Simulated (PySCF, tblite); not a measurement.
# C4H12Si: bond homolysis

Wanted: bond homolysis for C4H12Si (`C[Si](C)(C)C`).

Computed with tblite 0.8.0 and PySCF 2.14.0 and routines of our own; the level stands in each step. Atoms count from 0.

## 1. The starting structure

17 atoms, charge 0, multiplicity 1; geometry from: start built from the parent or by distance geometry.

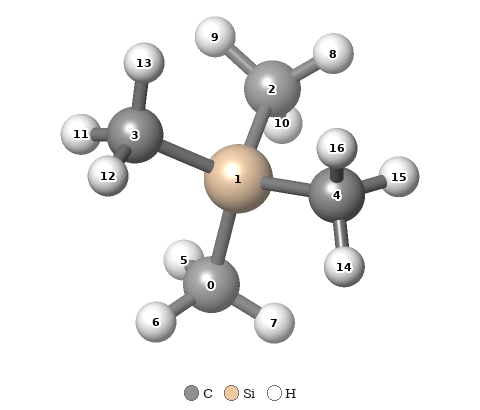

The starting geometry (carbon grey, silicon light orange, hydrogen white).

## 2. Relaxing the molecule with GFN2-xTB

Job settings and geometry (Å):

```
{"job": {"kind": "relax", "xc": "GFN2-xTB", "basis": "xTB"}, "charge": 0, "multiplicity": 1}
C     -0.156600    -1.291500    -1.369700
Si     0.025600    -0.071800     0.027800
C     -0.071500     1.647000    -0.658500
C     -1.403400    -0.217600     1.188000
C      1.690800    -0.214200     0.869200
H     -0.832500    -0.773200    -2.125400
H     -0.684100    -2.200100    -0.995700
H      0.836400    -1.483300    -1.778200
H      0.725700     2.262000    -0.208700
H     -1.074000     2.103800    -0.368300
H     -0.009800     1.539100    -1.757700
H     -2.315900    -0.201200     0.548500
H     -1.454800    -1.149200     1.803700
H     -1.475800     0.676200     1.844400
H      2.112900    -1.215200     0.720100
H      2.372300     0.484300     0.332200
H      1.700700     0.128900     1.908400
```

The run is started by

```console
$ OMP_NUM_THREADS=1 python redox_run.py task.json out
```

The driver reads the jobs from task.json and runs them one after another.

Standard output:

```text
step      E/eV     max force
  0    -445.29494    2.070
  1    -445.52609    0.853
  2    -445.61647    0.597
  3    -445.66902    0.500
  4    -445.73630    0.390
  5    -445.75816    0.366
  6    -445.78171    0.496
  7    -445.80210    0.387
  8    -445.81327    0.227
  9    -445.81754    0.122
 10    -445.81982    0.119
 11    -445.82212    0.123
 12    -445.82436    0.143
 13    -445.82664    0.138
 14    -445.82985    0.167
 15    -445.83515    0.261
 16    -445.84230    0.282
 17    -445.84940    0.199
 18    -445.85482    0.145
 19    -445.85792    0.166
 20    -445.85988    0.138
 21    -445.86097    0.062
 22    -445.86132    0.038
 23    -445.86155    0.042
 24    -445.86189    0.061
 25    -445.86239    0.063
 26    -445.86292    0.066
 27    -445.86329    0.040
 28    -445.86355    0.040
 29    -445.86389    0.055
 30    -445.86457    0.106
 31    -445.86590    0.170
 32    -445.86807    0.204
 33    -445.87072    0.167
 34    -445.87372    0.133
 35    -445.87649    0.143
 36    -445.87905    0.180
 37    -445.88141    0.172
 38    -445.88117    0.144
 39    -445.88290    0.045
 40    -445.88311    0.043
 41    -445.88374    0.074
 42    -445.88423    0.098
 43    -445.88532    0.103
 44    -445.88602    0.066
 45    -445.88658    0.046
 46    -445.88708    0.057
 47    -445.88767    0.073
 48    -445.88850    0.119
 49    -445.88946    0.106
 50    -445.89219    0.119
 51    -445.89455    0.157
 52    -445.89825    0.157
 53    -445.90060    0.094
 54    -445.90237    0.091
 55    -445.90326    0.063
 56    -445.90371    0.049
 57    -445.90422    0.049
 58    -445.90466    0.040
 59    -445.90511    0.041
 60    -445.90553    0.043
 61    -445.90588    0.036
 62    -445.90611    0.066
 63    -445.90645    0.039
 64    -445.90675    0.027
 65    -445.90701    0.025
 66    -445.90728    0.037
 67    -445.90750    0.035
 68    -445.90782    0.036
 69    -445.90820    0.041
 70    -445.90870    0.044
 71    -445.90820    0.093
 72    -445.90913    0.035
 73    -445.90922    0.024
 74    -445.90931    0.019
 75    -445.90934    0.015
 76    -445.90942    0.016
 77    -445.90944    0.012
 78    -445.90947    0.011
 79    -445.90951    0.015
 80    -445.90958    0.022
 81    -445.90965    0.019
 82    -445.90970    0.017
 83    -445.90975    0.015
 84    -445.90980    0.021
 85    -445.90990    0.030
 86    -445.91006    0.036
 87    -445.91031    0.043
 88    -445.91063    0.048
 89    -445.91088    0.088
 90    -445.91068    0.077
 91    -445.91130    0.043
 92    -445.91145    0.038
 93    -445.91174    0.040
 94    -445.91182    0.025
 95    -445.91200    0.016
 96    -445.91210    0.019
 97    -445.91216    0.019
 98    -445.91219    0.015
 99    -445.91222    0.011
100    -445.91224    0.011
101    -445.91227    0.012
102    -445.91229    0.014
103    -445.91231    0.009
```

Along the way: (not every step is listed)

```csv
step,energy from step 0 (eV),largest force (eV/Å)
0,0.0000,2.0704
1,-0.2312,0.8527
2,-0.3215,0.5974
3,-0.3741,0.5001
4,-0.4414,0.3897
5,-0.4632,0.3662
6,-0.4868,0.4961
7,-0.5072,0.3866
8,-0.5183,0.2271
17,-0.5545,0.1991
26,-0.5680,0.0656
35,-0.5815,0.1429
44,-0.5911,0.0659
53,-0.6057,0.0943
62,-0.6112,0.0661
71,-0.6133,0.0934
80,-0.6146,0.0215
89,-0.6159,0.0885
98,-0.6173,0.0151
99,-0.6173,0.0112
100,-0.6173,0.0114
101,-0.6173,0.0122
102,-0.6173,0.0145
103,-0.6174,0.0087
```

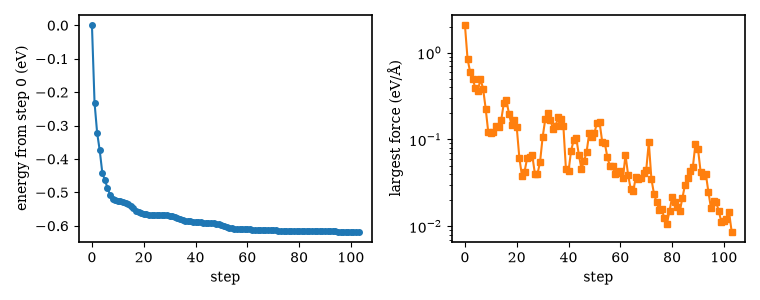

Energy and largest force along the relaxation.

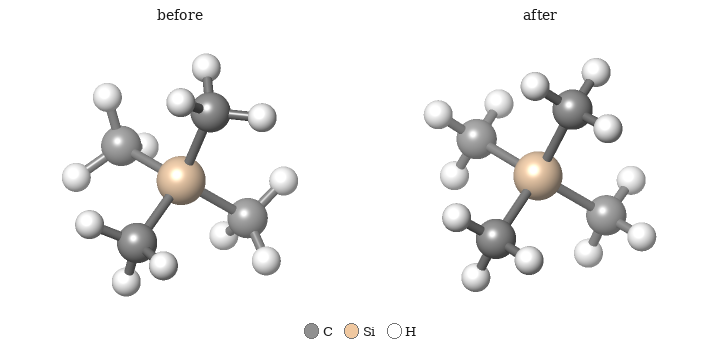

The geometry before (left) and after (right).

Close pairs (by a distance rule), those that changed most:

```csv
bond,before (Å),after (Å),change (Å)
Si1–C3,1.846,1.909,+0.063
Si1–C2,1.853,1.909,+0.056
C2–H9,1.139,1.086,-0.053
C0–H5,1.139,1.086,-0.053
C0–Si1,1.864,1.910,+0.046
Si1–C4,1.871,1.909,+0.038
C3–H12,1.118,1.086,-0.032
C0–H6,1.115,1.086,-0.029
```

The final coordinates are the input of the step that follows.

## 3. Vibrational analysis with GFN2-xTB

Job settings and geometry (Å):

```
{"job": {"kind": "ir", "xc": "GFN2-xTB", "basis": "xTB"}, "charge": 0, "multiplicity": 1}
C     -0.201944    -1.269819    -1.418754
Si    -0.003580    -0.001821    -0.004717
C     -0.079099     1.771168    -0.708505
C     -1.405650    -0.229238     1.270756
C      1.682294    -0.268581     0.849495
H     -1.148805    -1.145675    -1.935828
H     -0.166777    -2.288500    -1.043844
H      0.588861    -1.165670    -2.155886
H      0.069844     2.511309     0.072350
H     -1.040839     1.974112    -1.170147
H      0.686537     1.933575    -1.461318
H     -2.381782    -0.088406     0.816542
H     -1.389211    -1.223453     1.706998
H     -1.318678     0.486261     2.083066
H      1.764712    -1.271426     1.257352
H      2.504243    -0.129071     0.153722
H      1.825877     0.429294     1.668898
```

Standard output:

```text
mode    cm-1     km/mol
  1      88.6      0.00
  2     109.6      0.00
  3     112.3      0.00
  4     113.6      0.00
  5     155.7      0.00
  6     157.0      0.00
  7     201.5      7.16
  8     201.9      7.16
  9     202.4      7.18
 10     604.5      0.00
 11     728.5     11.15
 12     729.0     11.27
 13     730.1     11.01
 14     777.6      0.00
 15     777.8      0.01
 16     778.4      0.00
 17     803.5      0.00
 18     804.0      0.01
 19     877.0    278.18
 20     877.3    278.33
 21     877.7    278.08
 22    1374.8     14.97
 23    1375.0     14.81
 24    1375.2     14.84
 25    1379.8      0.03
 26    1486.9      0.00
 27    1487.2      0.00
 28    1487.6      0.00
 29    1490.4      0.00
 30    1490.8      0.00
 31    1495.4      0.22
 32    1495.7      0.22
 33    1496.0      0.24
 34    3037.2      3.81
 35    3038.1      1.59
 36    3038.7     18.88
 37    3039.0      6.46
 38    3039.3     20.57
 39    3040.2     25.10
 40    3040.9      5.76
 41    3041.3     10.06
 42    3042.5      4.59
 43    3047.2     93.60
 44    3048.1     93.07
 45    3048.4     90.19
ZPE 386.654  H(298)-E 414.825  G(298)-E 298.703 kJ/mol  S 389.48 J/(mol K)
```

Which atoms move in the most intense modes:

```csv
cm⁻¹,km/mol,atoms
877,278.2,"Si1 23 %, H8 10 %"
877,278.3,"Si1 23 %, H14 13 %, H12 12 %, H6 12 %"
878,278.1,"Si1 23 %, H10 12 %, H7 10 %"
3039,20.6,"H13 46 %, H7 18 %, H6 12 %"
3040,25.1,"H16 25 %, H12 21 %, H5 21 %, H10 14 %"
3047,93.6,"H13 23 %, H16 21 %, H8 13 %, H7 13 %"
3048,93.1,"H12 26 %, H10 18 %, H15 12 %"
3048,90.2,"H14 23 %, H11 20 %, H9 19 %, H5 12 %"
```

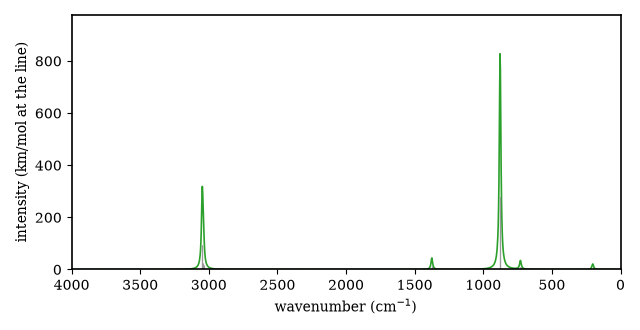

The infrared spectrum from these modes, unscaled. Lines are broadened to a width of 14 cm⁻¹ (Lorentzian).

## 4. Relaxing the molecule at PBE0-D3(BJ)/def2-SVP

The job, as its differences from that of step 3:

```diff
@@ -1,2 +1,2 @@
-{"job": {"kind": "ir", "xc": "GFN2-xTB", "basis": "xTB"}, "charge": 0, "multiplicity": 1}
+{"job": {"xc": "PBE0", "basis": "def2-SVP", "d3": "d3bj", "grid": 1, "kind": "geom"}, "charge": 0, "multiplicity": 1}
 C     -0.201944    -1.269819    -1.418754
```

Standard output:

```text
step   0  E = -448.66614441  max force = 0.016241
step   1  E = -448.66894767  max force = 0.001284
step   2  E = -448.66898209  max force = 0.000451
step   3  E = -448.66898742  max force = 0.000244
optimisation converged
```

Run time: 26 s. Hardware: 1 thread of Arm Neoverse V1, shared host.

Relaxation path:

```csv
step,energy from step 0 (eV),largest force component (eV/Å)
0,0.0000,0.8351
1,-0.0763,0.0660
2,-0.0772,0.0232
3,-0.0774,0.0125
```

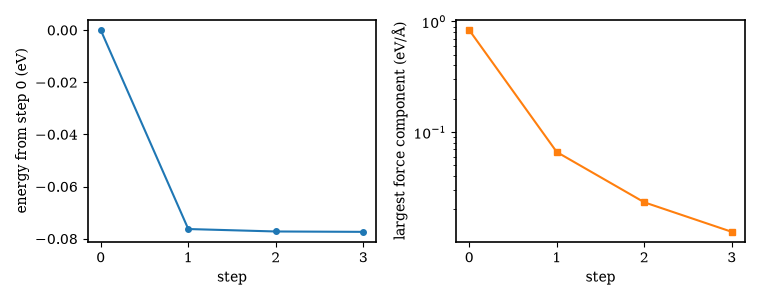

Energy and largest force along the relaxation.

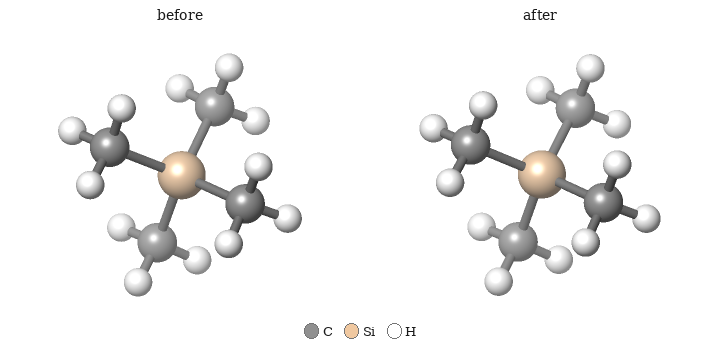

Before and after, at one scale.

Distances of close pairs at the start and the end, largest changes first:

```csv
bond,before (Å),after (Å),change (Å)
C0–Si1,1.910,1.884,-0.025
Si1–C2,1.909,1.884,-0.025
Si1–C3,1.909,1.884,-0.025
Si1–C4,1.909,1.884,-0.025
C4–H14,1.086,1.102,+0.016
C3–H11,1.086,1.102,+0.016
C4–H15,1.086,1.102,+0.016
C3–H12,1.086,1.102,+0.016
```

The next job starts from the end point, and lists it.

```csv
at the end point,value
"rotational constants (GHz, main isotopes)","3.082, 3.081, 3.078"
dipole moment (D),0.00
```

## 5. Single point (C4H12Si): M06-2X/def2-TZVP

Geometry: PBE0-D3(BJ)/def2-SVP.

Job settings and geometry (Å):

```
{"job": {"kind": "sp", "xc": "M06-2X", "basis": "def2-TZVP", "grid": 3}, "charge": 0, "multiplicity": 1}
C     -0.182281    -1.232114    -1.414427
Si    -0.000580     0.000611    -0.001057
C     -0.044519     1.753662    -0.689529
C     -1.416610    -0.231200     1.220238
C      1.640265    -0.286115     0.879019
H     -1.140569    -1.093448    -1.939743
H     -0.149568    -2.268646    -1.043037
H      0.626343    -1.113539    -2.152936
H      0.092372     2.497821     0.111085
H     -1.008059     1.962243    -1.181020
H      0.752855     1.909184    -1.433420
H     -2.392659    -0.081422     0.732092
H     -1.407531    -1.244944     1.651103
H     -1.342279     0.487903     2.051455
H      1.698802    -1.306208     1.290511
H      2.487402    -0.153534     0.187386
H      1.773363     0.421541     1.712625
```

Standard output:

```text
coarse grid: 56800 points
cycle   1  E = -449.0953743241  dE =  1.691e-01  |g| = 4.438e-01  |ddm| = 2.649e+00
cycle   2  E = -449.1127975132  dE = -1.742e-02  |g| = 3.593e-01  |ddm| = 6.133e-01
cycle   3  E = -449.1450796056  dE = -3.228e-02  |g| = 2.627e-02  |ddm| = 2.811e-01
cycle   4  E = -449.1452796736  dE = -2.001e-04  |g| = 6.204e-03  |ddm| = 3.558e-02
cycle   5  E = -449.1452866925  dE = -7.019e-06  |g| = 1.511e-03  |ddm| = 6.708e-03
final grid: 193352 points
cycle   6  E = -449.1459661724  dE = -9.340e-06  |g| = 1.706e-03  |ddm| = 1.641e-02
cycle   7  E = -449.1459665266  dE = -3.542e-07  |g| = 1.278e-03  |ddm| = 2.409e-03
cycle   8  E = -449.1459669194  dE = -3.928e-07  |g| = 1.413e-04  |ddm| = 9.083e-04
cycle   9  E = -449.1459669242  dE = -4.825e-09  |g| = 4.434e-05  |ddm| = 1.872e-04
converged SCF energy = -449.1459669242
```

Run time: 27 s. Hardware: 1 thread of Arm Neoverse V1, shared host; peak memory 0.76 GiB.

## 6. Geometry optimisation with GFN2-xTB

This step treats C4H11Si radical, labelled `[CH2][Si](C)(C)C` (the label fixes atoms and charge, not where charge and spin sit).

Job settings and geometry (Å):

```
{"job": {"kind": "relax", "xc": "GFN2-xTB", "basis": "xTB"}, "charge": 0, "multiplicity": 2}
C     -0.166000    -1.238200    -1.419700
Si    -0.011300     0.009300    -0.024100
C     -0.027100     1.746000    -0.686300
C     -1.419100    -0.216600     1.199600
C      1.637000    -0.290000     0.890400
H     -0.160600    -2.270400    -1.051800
H      0.626800    -1.107700    -2.163900
H      0.103800     2.506800     0.116100
H     -0.999100     1.955400    -1.182200
H      0.743500     1.906500    -1.428100
H     -2.399600    -0.085400     0.725200
H     -1.416000    -1.251700     1.651000
H     -1.353500     0.490200     2.068100
H      1.706200    -1.308100     1.281600
H      2.479900    -0.136600     0.187900
H      1.767000     0.423500     1.733600
```

Standard output:

```text
step      E/eV     max force
  0    -429.31553    1.683
  1    -429.46319    1.217
  2    -429.51617    0.856
  3    -429.55398    0.562
  4    -429.60488    0.408
  5    -429.62562    0.358
  6    -429.63607    0.292
  7    -429.64296    0.245
  8    -429.64707    0.138
  9    -429.64984    0.113
 10    -429.65231    0.109
 11    -429.65474    0.126
 12    -429.65716    0.140
 13    -429.65940    0.122
 14    -429.66138    0.095
 15    -429.66330    0.127
 16    -429.66540    0.139
 17    -429.66789    0.141
 18    -429.67096    0.159
 19    -429.67462    0.201
 20    -429.67859    0.169
 21    -429.68216    0.163
 22    -429.68438    0.108
 23    -429.68520    0.052
 24    -429.68548    0.040
 25    -429.68567    0.047
 26    -429.68582    0.039
 27    -429.68595    0.031
 28    -429.68606    0.030
 29    -429.68622    0.043
 30    -429.68644    0.055
 31    -429.68668    0.046
 32    -429.68688    0.029
 33    -429.68703    0.032
 34    -429.68721    0.047
 35    -429.68747    0.067
 36    -429.68785    0.072
 37    -429.68824    0.054
 38    -429.68852    0.036
 39    -429.68869    0.026
 40    -429.68879    0.022
 41    -429.68883    0.014
 42    -429.68884    0.006
```

Step by step: (not every step is listed)

```csv
step,energy from step 0 (eV),largest force (eV/Å)
0,0.0000,1.6835
1,-0.1477,1.2171
2,-0.2006,0.8557
3,-0.2385,0.5624
4,-0.2893,0.4084
5,-0.3101,0.3578
6,-0.3205,0.2923
7,-0.3274,0.2452
8,-0.3315,0.1379
10,-0.3368,0.1095
12,-0.3416,0.1399
14,-0.3458,0.0953
16,-0.3499,0.1390
18,-0.3554,0.1594
20,-0.3631,0.1694
22,-0.3688,0.1077
24,-0.3699,0.0397
26,-0.3703,0.0392
28,-0.3705,0.0297
30,-0.3709,0.0547
32,-0.3713,0.0289
34,-0.3717,0.0467
36,-0.3723,0.0719
37,-0.3727,0.0536
38,-0.3730,0.0356
39,-0.3732,0.0265
40,-0.3733,0.0216
41,-0.3733,0.0140
42,-0.3733,0.0062
```

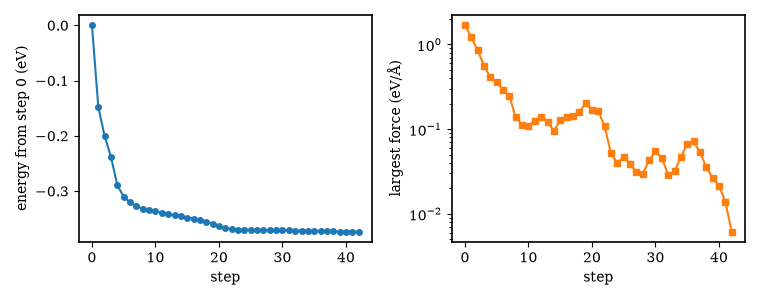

Energy and force, step by step.

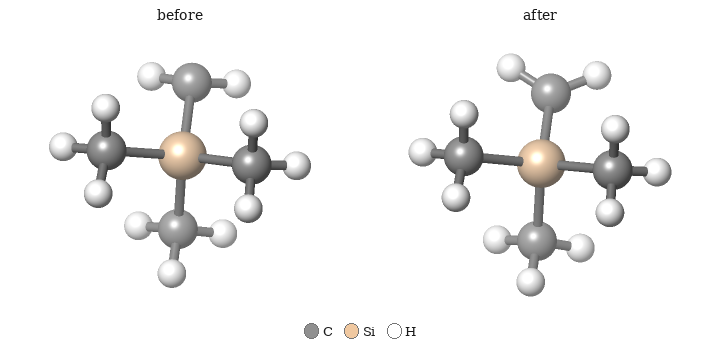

Before and after, at one scale.

Distances of close pairs at the start and the end, largest changes first:

```csv
bond,before (Å),after (Å),change (Å)
Si1–C2,1.859,1.909,+0.051
C3–H11,1.129,1.086,-0.044
C3–H12,1.122,1.086,-0.036
Si1–C3,1.879,1.910,+0.031
C0–Si1,1.878,1.850,-0.028
C2–H7,1.113,1.086,-0.028
C4–H15,1.112,1.086,-0.026
C2–H8,1.111,1.085,-0.026
```

The end geometry stands in the next job.

(Part 1 of 4 ends here.)
